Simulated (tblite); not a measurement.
## Run report: BeSnP$_{2}$, single-point calculation

- system: BeSnP$_{2}$ (Pmn2₁, 8 atoms in the cell)
- method: GFN2-xTB tight binding on a periodic cluster of cells at the zone centre (tblite 0.8.0)

The structure was built on a prototype by a generator; it need not be a known phase. The run did not end well. The geometry comes from this level: r2SCAN.

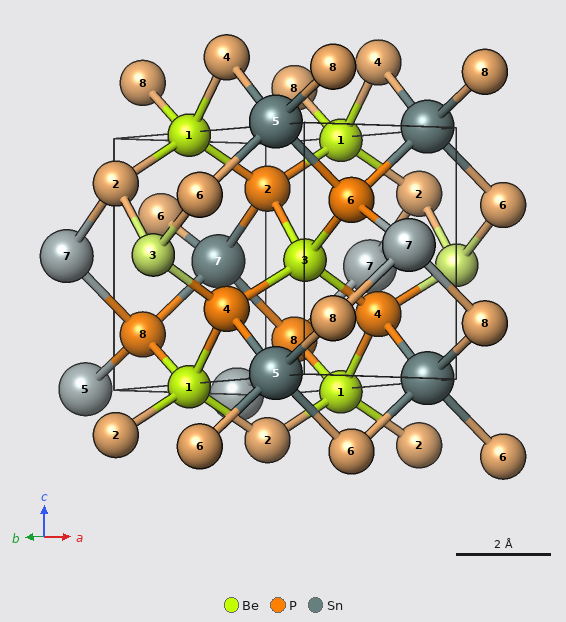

Fig. 1: The structure (ball-and-stick view of the cell of the calculation, seen at an oblique angle; neighbours outside the cell are drawn fainter; atoms are numbered from 1 in the order of the input). An atom can appear more than once, as a periodic image.

**The input**
```python
import json
from ase import Atoms
from ase.build import make_supercell
from ase.units import Bohr, GPa, Hartree
from tblite.interface import Calculator

atoms = Atoms(['Be', 'P', 'Be', 'P', 'Sn', 'P', 'Sn', 'P'],
              cell=[[3.84887794, 0.0, 0.0], [0.0, 7.67492251, 0.0], [0.0, 0.0, 5.40899463]],
              scaled_positions=[[0.0, 0.604873515, -0.011261177], [0.5, 0.592124546, 0.785359662], [0.5, 0.395126485, 0.488738823], [0.0, 0.407875454, 0.285359662], [0.0, 0.150022407, 0.013712519], [0.5, 0.151112544, 0.712188996], [0.5, 0.849977593, 0.513712519], [0.0, 0.848887456, 0.212188996]],
              pbc=True)
cluster = make_supercell(atoms, [[3, 0, 0], [0, 2, 0], [0, 0, 2]])
calc = Calculator('GFN2-xTB', cluster.numbers, cluster.positions / Bohr, lattice=cluster.cell[:] / Bohr, periodic=cluster.pbc)
calc.set('temperature', 0.02 / Hartree)
calc.set('max-iter', 150)
res = calc.singlepoint()
levels = res.get('orbital-energies') * Hartree
nv = round(res.get('orbital-occupations').sum() / 2)
cells = len(cluster) // len(atoms)
out = {'energy_per_cell': res.get('energy') * Hartree / cells, 'homo': levels[nv - 1], 'lumo': levels[nv],
       'stress': (-res.get('virial') * Hartree / cluster.get_volume() / GPa).tolist(), 'charges': res.get('charges')[:len(atoms)].tolist(), 'electrons': 2 * nv / cells}
json.dump(out, open('results.json', 'w'))
for key, value in out.items():
    print(key, value)
```

Launch command:
```bash
python run.py
```

**Output**
```
------------------------------------------------------------
  cycle        total energy    energy error   density error
------------------------------------------------------------
      1     -172.7191003825  -1.7342589E+02   5.3928978E-01
      2      63.05917157206   2.3577827E+02   9.2831360E-01
      3     -180.0339228761  -2.4309309E+02   8.3486615E-01
      4     -75.74454283320   1.0428938E+02   1.4925575E+00
      5     -3.086896519572   7.2657646E+01   1.5289161E+00
      6     -185.8843080680  -1.8279741E+02   4.9363598E-01
      7     -187.0544694227  -1.1701614E+00   7.0072821E-01
      8     -189.5622271090  -2.5077577E+00   3.0459479E-01
      9     -190.3082596265  -7.4603252E-01   2.8864144E-01
     10     -190.6981547529  -3.8989513E-01   3.0090832E-01
     11     -190.6217507299   7.6404023E-02   2.9437834E-01
     12     -188.3852229619   2.2365278E+00   4.4036149E-01
     13     -190.3852808056  -2.0000578E+00   4.3598927E-01
     14     -190.4816205602  -9.6339755E-02   3.9326874E-01
     15     -190.3363676925   1.4525287E-01   3.6764107E-01
     16     -190.2500489550   8.6318738E-02   3.9503414E-01
     17     -190.3724431956  -1.2239424E-01   4.3183528E-01
     18     -190.3575918509   1.4851345E-02   4.3004278E-01
     19     -190.0969035789   2.6068827E-01   3.5064595E-01
     20     -187.5767753507   2.5201282E+00   3.5175841E-01
     21     -189.8175532120  -2.2407779E+00   2.8624993E-01
     22     -189.6219411155   1.9561210E-01   1.7233203E-01
     23     -189.6489288683  -2.6987753E-02   9.9357236E-02
     24     -189.2530688063   3.9586006E-01   1.1262226E-01
     25     -189.2792337436  -2.6164937E-02   1.1317512E-01
     26     -189.4094310010  -1.3019726E-01   1.1233091E-01
     27     -189.3776771477   3.1753853E-02   1.1242832E-01
     28     -189.1963039489   1.8137320E-01   1.1008240E-01
     29     -189.3607325812  -1.6442863E-01   1.0587506E-01
     30     -189.6294022018  -2.6866962E-01   9.9042879E-02
     31     -189.9007405128  -2.7133831E-01   9.3104976E-02
     32     -189.9362672777  -3.5526765E-02   9.1090313E-02
     33     -189.9318488726   4.4184051E-03   9.0793686E-02
     34     -190.0059868119  -7.4137939E-02   8.7000653E-02
     35     -190.0437972050  -3.7810393E-02   8.4959939E-02
     36     -189.9143623835   1.2943482E-01   9.0862385E-02
     37     -189.8810359677   3.3326416E-02   9.3919289E-02
     38     -189.8483340066   3.2701961E-02   9.8431919E-02
     39     -189.8724126300  -2.4078623E-02   9.9687513E-02
     40     -189.9152890282  -4.2876398E-02   9.9119576E-02
     41     -190.0005731359  -8.5284108E-02   9.4040456E-02
     42     -190.0875447353  -8.6971599E-02   8.8809410E-02
     43     -190.3063907442  -2.1884601E-01   6.9563828E-02
     44     -190.3843905016  -7.7999757E-02   6.4153265E-02
     45     -190.4127001155  -2.8309614E-02   6.2778983E-02
     46     -190.4213924071  -8.6922917E-03   6.1529657E-02
     47     -190.4298302788  -8.4378716E-03   6.0038147E-02
     48     -190.4428819432  -1.3051664E-02   6.0174527E-02
     49     -190.4468361085  -3.9541653E-03   5.9604077E-02
     50     -190.4787272891  -3.1891181E-02   5.6345826E-02
     51     -190.5014781321  -2.2750843E-02   5.5210973E-02
     52     -190.5039644674  -2.4863353E-03   5.4983606E-02
     53     -190.5080161253  -4.0516579E-03   5.5138559E-02
     54     -190.5056621001   2.3540251E-03   5.5350687E-02
     55     -190.5037656519   1.8964482E-03   5.5597556E-02
     56     -190.5059446550  -2.1790031E-03   5.5112798E-02
     57     -190.5071922633  -1.2476082E-03   5.4862370E-02
     58     -190.5153343470  -8.1420837E-03   5.3985998E-02
     59     -190.5281322618  -1.2797915E-02   5.2788925E-02
     60     -190.5859781843  -5.7845922E-02   4.8236276E-02
     61     -190.5859662154   1.1968837E-05   4.8244652E-02
     62     -190.5909770157  -5.0108002E-03   4.8011455E-02
     63     -190.6952125146  -1.0423550E-01   4.7493179E-02
     64     -190.7502260954  -5.5013581E-02   4.3700360E-02
     65     -190.8011601025  -5.0934007E-02   2.6943757E-02
     66     -190.8132340674  -1.2073965E-02   2.1880807E-02
     67     -190.8195401851  -6.3061177E-03   1.8653248E-02
     68     -190.8179073156   1.6328695E-03   1.9386972E-02
     69     -190.8171244430   7.8287266E-04   1.9821198E-02
     70     -190.8282862837  -1.1161841E-02   1.6459994E-02
     71     -190.8312227021  -2.9364184E-03   1.4616574E-02
     72     -190.8344504885  -3.2277864E-03   9.9727005E-03
     73     -190.8349513867  -5.0089815E-04   9.0881870E-03
     74     -190.8362065282  -1.2551415E-03   6.0537204E-03
     75     -190.8365374043  -3.3087617E-04   5.3480962E-03
     76     -190.8366629721  -1.2556771E-04   5.1241346E-03
     77     -190.8365979879   6.4984181E-05   5.1689167E-03
     78     -190.8366714777  -7.3489778E-05   5.2423061E-03
     79     -190.8370973828  -4.2590514E-04   4.3323934E-03
     80     -190.8371659880  -6.8605185E-05   4.0946230E-03
     81     -190.8371850801  -1.9092127E-05   3.7923696E-03
     82     -190.8371295607   5.5519441E-05   3.7868767E-03
     83     -190.8371358829  -6.3222067E-06   3.6579740E-03
     84     -190.8371275801   8.3027665E-06   3.5958439E-03
     85     -190.8371327646  -5.1844533E-06   3.5951720E-03
     86     -190.8372172416  -8.4477050E-05   3.4541444E-03
     87     -190.8372814478  -6.4206244E-05   3.5975483E-03
     88     -190.8375084460  -2.2699812E-04   3.4903962E-03
     89     -190.8374029304   1.0551558E-04   3.3870301E-03
     90     -190.8373214077   8.1522734E-05   3.3817067E-03
     91     -190.8374534182  -1.3201056E-04   3.3936240E-03
     92     -190.8375685853  -1.1516706E-04   3.3920340E-03
     93     -190.8377370510  -1.6846573E-04   2.8872572E-03
     94     -190.8377466039  -9.5528667E-06   2.9123997E-03
     95     -190.8377298546   1.6749278E-05   2.8865597E-03
     96     -190.8377863388  -5.6484227E-05   2.7914844E-03
     97     -190.8377739376   1.2401232E-05   2.9880080E-03
     98     -190.8378509277  -7.6990146E-05   3.2018673E-03
     99     -190.8378838204  -3.2892708E-05   2.6652456E-03
    100     -190.8379959370  -1.1211660E-04   1.7053724E-03
    101     -190.8380649214  -6.8984363E-05   1.6602123E-03
    102     -190.8380503386   1.4582846E-05   1.6621372E-03
    103     -190.8380887652  -3.8426635E-05   1.5426924E-03
    104     -190.8381234206  -3.4655411E-05   1.0369663E-03
    105     -190.8381267330  -3.3123720E-06   1.0334192E-03
    106     -190.8381264586   2.7434791E-07   1.0408751E-03
    107     -190.8381269767  -5.1806990E-07   1.0518361E-03
    108     -190.8381265938   3.8289119E-07   1.0476881E-03
    109     -190.8381251585   1.4353436E-06   1.0427299E-03
    110     -190.8381163799   8.7785572E-06   1.2773205E-03
    111     -190.8381036336   1.2746322E-05   1.4792727E-03
    112     -190.8380984258   5.2077641E-06   1.5771722E-03
    113     -190.8381151271  -1.6701253E-05   1.3504542E-03
    114     -190.8381331547  -1.8027658E-05   1.1371702E-03
    115     -190.8381351858  -2.0311007E-06   1.0790639E-03
    116     -190.8381346880   4.9787081E-07   1.0904113E-03
    117     -190.8381341525   5.3544801E-07   1.1017199E-03
    118     -190.8381347176  -5.6503873E-07   9.9169722E-04
    119     -190.8381414062  -6.6886812E-06   9.3939888E-04
    120     -190.8381435360  -2.1297309E-06   1.3018973E-03
    121     -190.8381653975  -2.1861521E-05   9.1743311E-04
    122     -190.8381689083  -3.5107724E-06   8.4034510E-04
    123     -190.8381824523  -1.3544021E-05   8.1431744E-04
    124     -190.8381841080  -1.6557651E-06   7.6393071E-04
    125     -190.8381846543  -5.4629817E-07   7.5462604E-04
    126     -190.8381828514   1.8029206E-06   7.8586820E-04
    127     -190.8381681580   1.4693388E-05   1.1348513E-03
    128     -190.8381746167  -6.4586127E-06   7.9750972E-04
    129     -190.8381886597  -1.4043064E-05   5.5652312E-04
    130     -190.8381954738  -6.8140699E-06   4.3062074E-04
    131     -190.8381975672  -2.0933768E-06   3.9073195E-04
    132     -190.8381976040  -3.6837804E-08   3.9553132E-04
    133     -190.8381980150  -4.1096808E-07   4.2173119E-04
    134     -190.8381981300  -1.1498750E-07   4.1179780E-04
    135     -190.8381988228  -6.9286065E-07   3.9446576E-04
    136     -190.8381988598  -3.6941685E-08   4.4290539E-04
    137     -190.8381997178  -8.5801071E-07   3.5431730E-04
    138     -190.8381997481  -3.0378231E-08   3.8712371E-04
    139     -190.8381997080   4.0154248E-08   3.8783176E-04
    140     -190.8381996022   1.0584174E-07   3.8930881E-04
    141     -190.8381994507   1.5142322E-07   3.8337696E-04
    142     -190.8381973133   2.1374094E-06   5.3955650E-04
    143     -190.8381989739  -1.6606064E-06   4.7204874E-04
    144     -190.8382011179  -2.1440061E-06   2.6497248E-04
    145     -190.8382009521   1.6578298E-07   1.7441537E-04
    146     -190.8382010851  -1.3290807E-07   1.6858412E-04
    147     -190.8382012176  -1.3256539E-07   1.6912569E-04
    148     -190.8382011494   6.8245811E-08   1.6550357E-04
    149     -190.8382011848  -3.5423170E-08   1.6729737E-04
    150     -190.8382013815  -1.9670367E-07   1.5528722E-04
------------------------------------------------------------

 total:                                  34.582 sec
tblite.exceptions.TBLiteRuntimeError: SCF not converged in 150 cycles
```

**What the run reported**

```csv
quantity,value
outcome,not converged
space group (tolerance 0.01 Å),Pmn2₁ (31)
hardware,"1 thread of Arm Neoverse V1, 24 GiB of memory available, shared host"
wall time,35 s
peak memory,0.17 GiB
```

The run did not converge. Its last values are not results.
